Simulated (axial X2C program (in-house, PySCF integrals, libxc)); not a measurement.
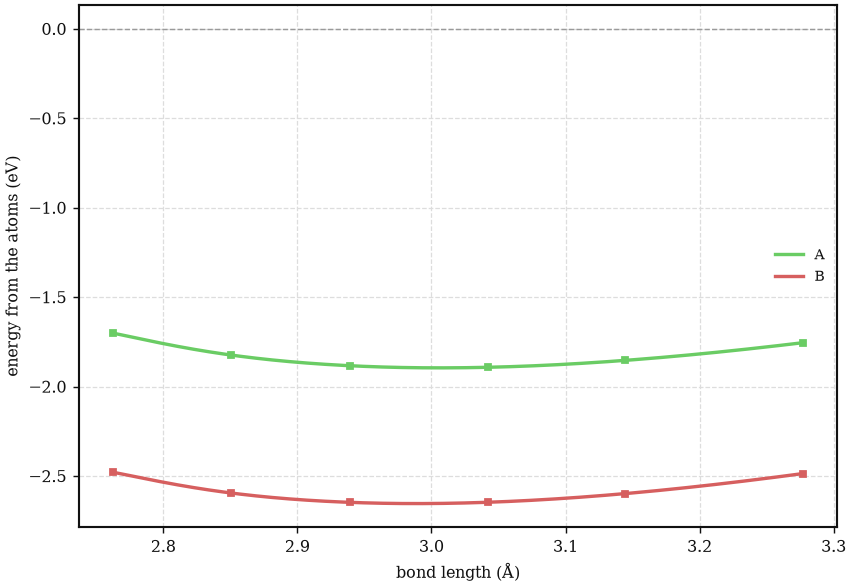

Energy from the atoms of AtCa without and with spin-orbit coupling, each for the lowest determinant of its search; each curve counts from its own atoms. Two-component run: Diatomic molecule, all-electron two-component X2C with atomic mean field, collinear spin, one determinant with the occupation by ω held, energies from the lowest atomic determinants, closed shells restricted. Computed with an in-house axial X2C program; basis dyall-cv3z; with the Gaunt term; method CCSD(T); correlated electrons 9; virtual cutoff 25 Eh; natural virtual spinors 90; Ω = 1/2. The other run uses one-electron spin-free X2C with complex orbitals, without the two-electron relativistic terms, so the difference isn't spin-orbit coupling alone; electrons beyond closed shells σ↑. Splines pass through the computed points, which are marked.

### The curves are spin-free and two-component. Which is which?

A: two-component (−1.70 eV at 2.76 Å); B: spin-free (−2.48 eV at 2.76 Å).

Limits of at least one run: outer core s and p shells of the metal frozen, core-valence correlation missing.

Of two timed runs behind this (inputs of 2 atoms), the shorter needed 26 s of wall time and the longer 34 s, on one thread of Arm Neoverse V1. The hosts were shared, so the times are rough.
